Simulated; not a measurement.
# C3H8O2 (2-methoxyethanol): RPA@revPBE0/def2-SVPD

Aim: the vertical ionisation energy of C3H8O2 (2-methoxyethanol) at RPA@revPBE0/def2-SVPD, from 2 runs. 

The results are computed with an electronic-structure code.

4 further runs of the same task are left out: 1 that didn't finish, 3 set aside as unsound or not needed.

**1. The molecule**

C3H8O2 has 13 atoms, charge 0, and is taken as a singlet. As SMILES, `COCCO`. The shape is that of a PBE0-D4/def2-TZVP optimisation. This is a higher conformer, about 14 kJ/mol above the lowest found by a separate search.

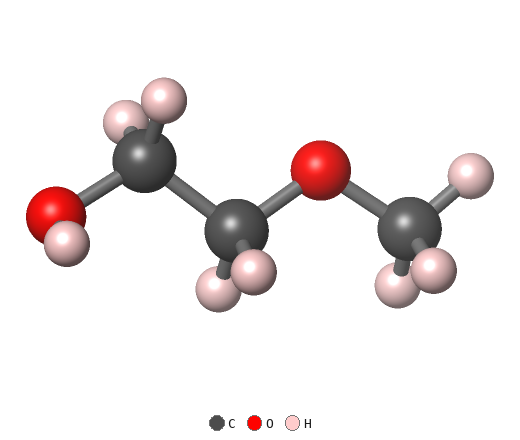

The structure, seen from a chosen angle (carbon dark grey, oxygen red, hydrogen pink).

**2. The energy at RPA@revPBE0/def2-SVPD**

The input, in.yaml:

```yaml
crystal:
  periodic: [false, false, false]
  atoms:
    - symbol: C
      position_ang: [1.500200, 1.121600, 0.970800]
    - symbol: O
      position_ang: [0.162300, 0.848100, 0.662000]
    - symbol: C
      position_ang: [0.024000, -0.208700, -0.245700]
    - symbol: C
      position_ang: [-1.449900, -0.403900, -0.532700]
    - symbol: O
      position_ang: [-1.668200, -1.449700, -1.452500]
    - symbol: H
      position_ang: [1.513200, 1.951300, 1.677800]
    - symbol: H
      position_ang: [1.992500, 0.253600, 1.431600]
    - symbol: H
      position_ang: [2.070300, 1.406800, 0.075800]
    - symbol: H
      position_ang: [0.451300, -1.136400, 0.173800]
    - symbol: H
      position_ang: [0.558800, 0.001400, -1.184200]
    - symbol: H
      position_ang: [-1.986600, -0.567200, 0.410500]
    - symbol: H
      position_ang: [-1.854700, 0.501700, -0.988300]
    - symbol: H
      position_ang: [-1.427800, -2.279900, -1.033700]
basis:
  gaussian: {orbitals: def2-SVPD}
hamiltonian: {xc: {name: revPBE0}}
correlation: {method: rpa, electrons: outside_noble_gas}
output: {orbitals: {seedname: orbitals}}
```

Started as:

```bash
$ dft run in.yaml --threads 1 --pin off --max-ram 2610MiB --events-out events.jsonl --progress --plain --runs-dir runs
```

Log:

```text
Warning: RAYON_NUM_THREADS=1 ignored (pool sized by the plan → 1); use --threads N
Functional definition: revPBE0
  name "revPBE0"
  parameter a = 0.25
  parameter kappa = 1.245
  parameter beta = 0.06672455060314922
  exchange = (1 - a)*pbe_x(kappa = kappa, mu = beta*pi^2/3) + a*exact_x
  correlation = pbe_c(beta = beta)
1680 factors; integrals over basis functions are off by at most 1.0e-3 eV
mean field evaluation 1: about -7320.4289 eV, gradient 5.4e1 eV
mean field evaluation 2: about -7320.5470 eV, gradient 5.4e1 eV
mean field evaluation 4: about -7326.5316 eV, gradient 9.0e0 eV
mean field evaluation 8: about -7326.6817 eV, gradient 4.3e-1 eV
mean field evaluation 16: about -7326.6820 eV, gradient 1.1e-5 eV
mean field -7326.68201086 eV, -269.2505976957 hartree, gradient 3.2e-6 eV, S^2 0.000000; 0 other end points of the search recorded, 0 dependent functions left out
5 core orbitals not correlated: weight in the atoms' cores, before any rotation towards them, 1.000 or more for the frozen orbitals, at most 0.000 for the correlated occupied ones
reference -7285.93159950 eV, -267.7530476997 hartree; 16, 16 occupied and 149, 149 virtual orbitals, 1680 factors
Total energy: -7319.01593674 eV, -268.9688746681 hartree
```

Run time: 18 s. Hardware: 1 thread of Arm Neoverse V1, shared host; peak memory 0.44 GiB.

**3. The doublet cation**

Changes to in.yaml since step 2:

```diff
@@ -31,2 +31,4 @@
   gaussian: {orbitals: def2-SVPD}
+total_charge: 1
+magnetization: {spin_polarized: true, initial_magnetization: 1}
 hamiltonian: {xc: {name: revPBE0}}
```

Started as:

```bash
$ dft run in.yaml --threads 1 --pin off --max-ram 2610MiB --events-out events.jsonl --progress --plain --runs-dir runs
```

Log:

```text
Warning: RAYON_NUM_THREADS=1 ignored (pool sized by the plan → 1); use --threads N
[... 7 set-up lines as earlier in the session ...]
1680 factors; integrals over basis functions are off by at most 1.0e-3 eV
mean field evaluation 1: about -7306.4633 eV, gradient 4.9e1 eV
mean field evaluation 2: about -7306.5861 eV, gradient 4.9e1 eV
mean field evaluation 4: about -7312.7350 eV, gradient 3.1e1 eV
mean field evaluation 8: about -7316.7931 eV, gradient 1.1e0 eV
mean field evaluation 16: about -7316.8057 eV, gradient 2.3e-2 eV
mean field evaluation 32: about -7316.7430 eV, gradient 8.1e-1 eV
mean field evaluation 64: about -7316.8050 eV, gradient 1.7e-1 eV
mean field -7316.81895981 eV, -268.8881372550 hartree, gradient 1.6e-6 eV, S^2 0.755325; 5 other end points of the search recorded, 0 dependent functions left out
5 core orbitals not correlated: weight in the atoms' cores, before any rotation towards them, 1.000 or more for the frozen orbitals, at most 0.000 for the correlated occupied ones
reference -7275.55448501 eV, -267.3716957761 hartree; 16, 15 occupied and 149, 150 virtual orbitals, 1680 factors
Total energy: -7308.90507108 eV, -268.5973072085 hartree
```

Wall time 62 s (1 thread of Arm Neoverse V1, shared host); peak memory 0.57 GiB.

**4. Summary of results**

Level: RPA@revPBE0/def2-SVPD, 5 core orbitals frozen.

| quantity | value |
| --- | --- |
| singlet C3H8O2: total energy | -268.96887 Eh |
| singlet C3H8O2: HOMO energy (revPBE0 Kohn–Sham orbitals) | -7.63 eV |
| singlet C3H8O2: LUMO energy (revPBE0 Kohn–Sham orbitals) | 0.50 eV |
| singlet C3H8O2: HOMO–LUMO gap (revPBE0 Kohn–Sham orbitals) | 8.14 eV |
| singlet C3H8O2: RPA correlation energy (valence) | -1215.8 mEh |
| doublet cation: total energy | -268.59731 Eh |
| doublet cation: HOMO energy (revPBE0 Kohn–Sham orbitals) (highest over α and β) | -13.24 eV |
| doublet cation: LUMO energy (revPBE0 Kohn–Sham orbitals) (lowest over α and β) | -12.00 eV |
| doublet cation: RPA correlation energy (valence) | -1225.6 mEh |
| doublet cation: ⟨S²⟩ of the reference determinant | 0.755 |
| vertical ionisation energy (to the doublet cation) | 10.111 eV |

What this shows: The vertical ionisation energy comes to 10.11 eV (976 kJ/mol).
